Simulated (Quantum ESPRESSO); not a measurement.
# Energy and gap at +3 % biaxial strain: 1T-GeI2, 1 layer

**Set-up.** Quantum ESPRESSO 7.5 driven by ASE, PBE, GBRV ultrasoft, ESM (bc1); atomic heights clamped; cell area 16.095 Å² at zero strain.

| strain (%) | energy (meV a cell) | gap on the mesh (eV) |
| --- | --- | --- |
| −3 | 36.94 | 2.130 |
| −1.5 | 7.36 | 2.127 |
| 0 | 0.00 | 2.121 |
| +1.5 | 12.29 | 2.109 |

**Question.** What are energy and gap at +3 %, and how stiff is the sheet?

**Fit.** About zero, E'' = (7.36 + 12.29 − 2 × 0.00)/1.5² = 8.73 meV per %² and E' = (12.29 − 7.36)/3 = 1.64 meV per %. With E = A K ε², where K = (C11 + C22)/2 + C12 (C11 + C12 for a hexagonal sheet), K = 8.73 × 10/(2 × 16.095) × 16.02 = 43 N/m. The parabola gives E(+3 %) = 0.00 + 3 × (1.64) + 4.5 × 8.73 = 44.2 meV. Continuing the last slope, the gap is 2 × 2.109 − 2.121 = 2.097 eV.

What the calculation gave: E = 42.2 meV and the gap 2.091 eV. The parabola misses by +2.0 meV, too high, since bonds soften under tension. The gap's line misses by +0.006 eV.

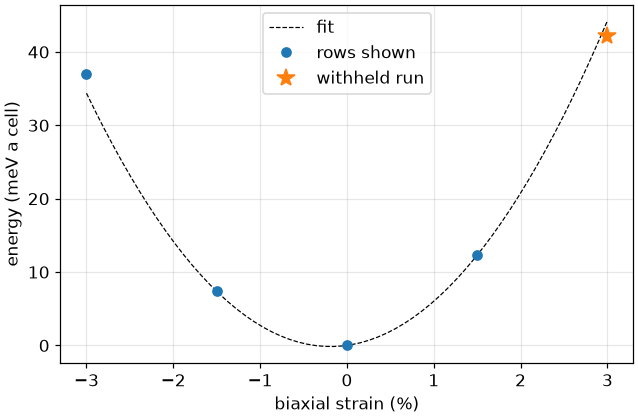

The rows shown, the fit and the withheld run.

**Limits.** Clamped heights stiffen sheets with several planes. Semilocal gap, no spin-orbit coupling.

Run time: 3.3 min on 4 MPI ranks of Arm Neoverse V2, shared host (Quantum ESPRESSO, whole script of 5 runs, PBE, GeI2, k-mesh 12×12×1, cutoff 40 Ry).
